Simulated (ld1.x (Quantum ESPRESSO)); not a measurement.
# Hg: generating and testing a PAW potential

Aim: build the potential from the settings below, then test how well it stands in for the atom: other configurations, scattering, ghost states and the plane-wave cutoff that it needs.

The numbers are computed with ld1.x (Quantum ESPRESSO) 7.5 (LDA (PW92), scalar-relativistic, spin-unpolarised reference atom).

### Step 1. Starting point

The settings as typed:

- element: mercury (Hg, Z = 80)
- type: PAW
- frozen core: [Kr] 4d10 4f14
- valence charge: 20
- reference configuration: 5s2 5p6 5d10 6s2 6p0
- partial waves: 5s (bound): rcut 1.25, rcutus 1.55 bohr; 6s (bound): rcut 1.25, rcutus 1.55 bohr; 5p (bound): rcut 1.35, rcutus 1.40 bohr; 6p (bound, empty): rcut 1.35, rcutus 1.40 bohr; 5d (bound): rcut 1.50, rcutus 1.90 bohr; 5d channel at 0.75 Ry: rcut 1.50, rcutus 1.90 bohr
- local potential: all-electron potential smoothed inside 1.90 bohr (lloc = -1)
- core correction: Bessel-smoothed model core, default radius (core density twice the valence density)
- augmentation charge: GAUSS, radius 1.30 bohr

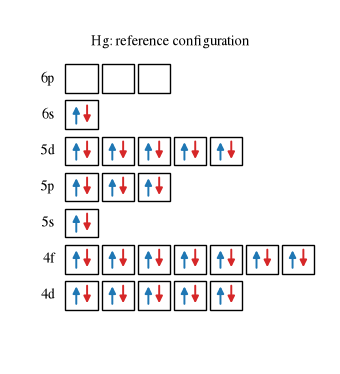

The outer shells as boxes. The arrows follow Hund's rule for the drawing; the calculation itself is spin-unpolarised.

### Step 2. Generating the potential

Contents of Hg.in:

```
 &input
   title='Hg', zed=80., rel=1, dft='PW', iswitch=3,
   config='[Xe] 4f14 5d10 6s2 6p0',
   nld=3, rlderiv=2.05, eminld=-11.0, emaxld=5.0, deld=0.04
 /
 &inputp
   pseudotype=3, lpaw=.true., tm=.true., lloc=-1, rcloc=1.90,
   nlcc=.true., new_core_ps=.true.,
   which_augfun='GAUSS', rmatch_augfun=1.30,
   file_pseudopw='Hg.UPF', file_wfcaegen='ae.wfc', file_wfcncgen='nc.wfc', file_beta='beta', file_chi='chi', file_wfcusgen='us.wfc'
 /
6
5S  1  0   2.00   0.00  1.25  1.55  0.0
6S  2  0   2.00   0.00  1.25  1.55  0.0
5P  2  1   6.00   0.00  1.35  1.40  0.0
6P  3  1   0.00   0.00  1.35  1.40  0.0
5D  3  2  10.00   0.00  1.50  1.90  0.0
5D  3  2   0.00   0.75  1.50  1.90  0.0
 &test
   configts(1)='5s2 5p6 5d10 6s2 6p0'
 /
```

On the command line:

```console
ld1.x < Hg.in > Hg.out
```

What the program wrote to Hg.out (without the banner and most projector matrices):

```text
     Program LD1 v.7.5
     --------------------------- All-electron run ----------------------------

     Hg
     scalar relativistic calculation

     atomic number is 80.00
     dft =PW   lsd =0 sic =0 latt =0  beta=0.20 tr2=1.0E-14
     Exchange-correlation= PW
                           (   1   4   0   0   0   0   0)
     mesh =1279 r(mesh) =  98.78773 a.u. xmin = -7.00 dx = 0.01250
     1 Ry =  13.60569312 eV, c = 137.03599908

     n l     nl                  e(Ry)          e(Ha)          e(eV)
     1 0     1S 1( 2.00)     -6109.3419     -3054.6709    -83121.8307
     2 0     2S 1( 2.00)     -1082.8636      -541.4318    -14733.1098
     2 1     2P 1( 6.00)      -934.0125      -467.0063    -12707.8875
     3 0     3S 1( 2.00)      -256.9416      -128.4708     -3495.8682
     3 1     3P 1( 6.00)      -213.9488      -106.9744     -2910.9215
     4 0     4S 1( 2.00)       -56.4431       -28.2215      -767.9468
     4 1     4P 1( 6.00)       -42.3458       -21.1729      -576.1441
     3 2     3D 1(10.00)      -168.6771       -84.3386     -2294.9695
     5 0     5S 1( 2.00)        -8.7139        -4.3570      -118.5589
     5 1     5P 1( 6.00)        -4.9068        -2.4534       -66.7605
     4 2     4D 1(10.00)       -25.6277       -12.8139      -348.6826
     4 3     4F 1(14.00)        -7.0798        -3.5399       -96.3250
     5 2     5D 1(10.00)        -0.7401        -0.3700       -10.0691
     6 0     6S 1( 2.00)        -0.5239        -0.2620        -7.1283
     6 1     6P 1( 0.00)        -0.0870        -0.0435        -1.1835

     final scf error:  5.8E-15 reached in  37 iterations

     Etot =  -39223.948284 Ry,  -19611.974142 Ha, -533669.003419 eV

     Ekin =   44033.233741 Ry,   22016.616870 Ha,  599102.665491 eV
     Encl =  -97747.019435 Ry,  -48873.509717 Ha,-1329915.950114 eV
     Eh   =   15209.060212 Ry,    7604.530106 Ha,  206929.805929 eV
     Exc  =    -719.222802 Ry,    -359.611401 Ha,   -9785.524725 eV

     normalization and overlap integrals

     s(1S/1S) =  1.000000  <r> =   0.0166  <r2> =    0.0004  r(max) =   0.0102
     s(2S/2S) =  1.000000  <r> =   0.0700  <r2> =    0.0058  r(max) =   0.0589
     s(2P/2P) =  1.000000  <r> =   0.0633  <r2> =    0.0049  r(max) =   0.0488
     s(3S/3S) =  1.000000  <r> =   0.1808  <r2> =    0.0374  r(max) =   0.1662
     s(3P/3P) =  1.000000  <r> =   0.1822  <r2> =    0.0385  r(max) =   0.1662
     s(4S/4S) =  1.000000  <r> =   0.3995  <r2> =    0.1801  r(max) =   0.3746
     s(4P/4P) =  1.000000  <r> =   0.4258  <r2> =    0.2060  r(max) =   0.3938
     s(3D/3D) =  1.000000  <r> =   0.1651  <r2> =    0.0319  r(max) =   0.1361
     s(5S/5S) =  1.000000  <r> =   0.9003  <r2> =    0.9094  r(max) =   0.8232
     s(5P/5P) =  1.000000  <r> =   1.0386  <r2> =    1.2205  r(max) =   0.9212
     s(4D/4D) =  1.000000  <r> =   0.4492  <r2> =    0.2331  r(max) =   0.4037
     s(4F/4F) =  1.000000  <r> =   0.4826  <r2> =    0.2811  r(max) =   0.3653
     s(5D/5D) =  1.000000  <r> =   1.5013  <r2> =    2.6962  r(max) =   1.1682
     s(6S/6S) =  1.000000  <r> =   2.6781  <r2> =    8.2411  r(max) =   2.2100
     s(6P/6P) =  1.000000  <r> =   4.3611  <r2> =   22.8725  r(max) =   3.2559

     ------------------------ End of All-electron run ------------------------

     --------------------- Generating PAW atomic setup --------------------

      Generating local potential from pseudized AE potential:
      Matching radius rcloc =   1.9000

      Local pseudo, rcloc= 1.902 Estimated cut-off energy=     7.03 Ry

      Computing core charge for nlcc:

       r > 0.72 : true rho core
      Core charge pseudized with two Bessel functions
      Integrated core pseudo-charge :  32.51
      Wfc-us  5S rcutus= 1.557  Estimated cut-off energy=    23.45 Ry
      Wfc-us  6S rcutus= 1.557  Estimated cut-off energy=    47.39 Ry
      Wfc-us  5P rcutus= 1.409  Estimated cut-off energy=    42.09 Ry
      Wfc-us  6P rcutus= 1.409  Estimated cut-off energy=    71.35 Ry
      Wfc-us  5D rcutus= 1.902  Estimated cut-off energy=    32.41 Ry
      Wfc-us  5D rcutus= 1.902  Estimated cut-off energy=    47.77 Ry

     Required augmentation: GAUSS   radius:    1.300000
     Message from routine us2paw:
     GAUSS augmentation functions are ususally harder than BESSEL; use BESSEL instead unless you have discontinuity in local potential

     Estimated PAW energy = -989.885256 Ryd

     The PAW screened D coefficients
     1.63198     2.72929     0.00000     0.00000     0.00000     0.00000
     2.72929     1.09825     0.00000     0.00000     0.00000     0.00000
     0.00000     0.00000    -2.04210    -0.29331     0.00000     0.00000
     0.00000     0.00000    -0.29331    -0.09230     0.00000     0.00000
     0.00000     0.00000     0.00000     0.00000    -0.98693    -0.60483
     0.00000     0.00000     0.00000     0.00000    -0.60483    -0.46112

     The PAW descreened D coefficients (US)
    -3.25761    -1.82112     0.00000     0.00000     0.00000     0.00000
    -1.82112    -1.95116     0.00000     0.00000     0.00000     0.00000
     0.00000     0.00000    -3.83248    -0.95053     0.00000     0.00000
     0.00000     0.00000    -0.95053    -0.29482     0.00000     0.00000
     0.00000     0.00000     0.00000     0.00000     1.45395     0.68376
     0.00000     0.00000     0.00000     0.00000     0.68376     0.14966

     ------------------- End of pseudopotential generation -------------------

     [... the all-electron block is printed once more ...]


     Computing logarithmic derivative in   2.03754
     Computing logarithmic derivative in   2.03754
     Computing the partial wave expansion
     R is outside the sphere for l=    0 j= 0.00
     R is outside the sphere for l=    0 j= 0.00
     R is outside the sphere for l=    1 j= 0.00
     R is outside the sphere for l=    1 j= 0.00
     R is outside the sphere for l=    2 j= 0.00
     R is outside the sphere for l=    2 j= 0.00

     ---------------------- Testing the pseudopotential ----------------------

     Hg
     scalar relativistic calculation

     atomic number is 80.00   valence charge is 20.00
     dft = SLA  PW   NOGX NOGC   lsd =0 sic =0 latt =0  beta=0.20 tr2=1.0E-14
     mesh =1279 r(mesh) =  98.78773 xmin = -7.00 dx = 0.01250

     n l     nl             e AE (Ry)        e PS (Ry)    De AE-PS (Ry)
     1 0     5S   1( 2.00)       -8.71392       -8.71366       -0.00025
     2 1     5P   1( 6.00)       -4.90681       -4.90669       -0.00011
     3 2     5D   1(10.00)       -0.74006       -0.73997       -0.00009
     2 0     6S   1( 2.00)       -0.52392       -0.52387       -0.00004
     3 1     6P   1( 0.00)       -0.08699       -0.08699        0.00000

     eps = 5.8E-15  iter = 10

     Etot =  -39223.948284 Ry,  -19611.974142 Ha, -533669.003419 eV
     Etotps =  -989.885264 Ry,    -494.942632 Ha,  -13468.075136 eV

     Ekin =     516.476526 Ry,     258.238263 Ha,    7027.021119 eV
     Encl =   -1050.017632 Ry,    -525.008816 Ha,  -14286.217670 eV
     Ehrt =     262.879422 Ry,     131.439711 Ha,    3576.656746 eV
     Ecxc =    -719.223581 Ry,    -359.611791 Ha,   -9785.535330 eV
     (Ecc =    -151.279108 Ry,     -75.639554 Ha,   -2058.257123 eV)

     ---------------------- End of pseudopotential test ----------------------
```

Run time: 5.5 s. Hardware: 1 thread of Intel Xeon Platinum 8488C, shared host. This counts the later configuration tests of the new file too.

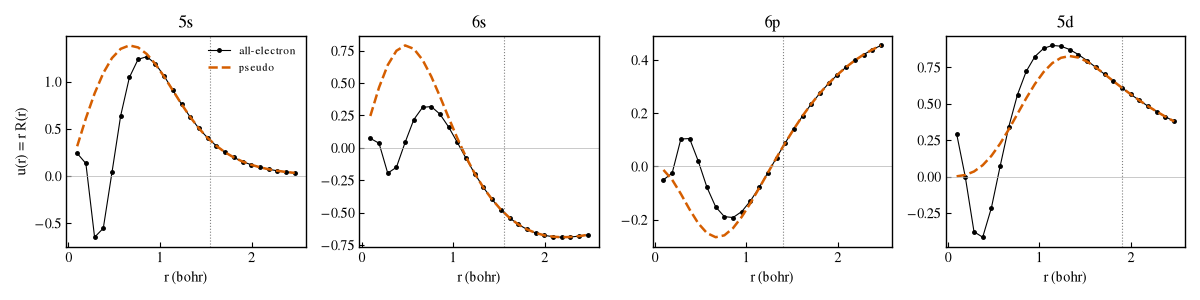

All-electron and pseudo partial waves (5s, 6s, 6p, 5d), with the matching radii dotted. The curves join 26 sampled radii, too few to resolve the innermost nodes.

(Continued in part 2 of 2.)
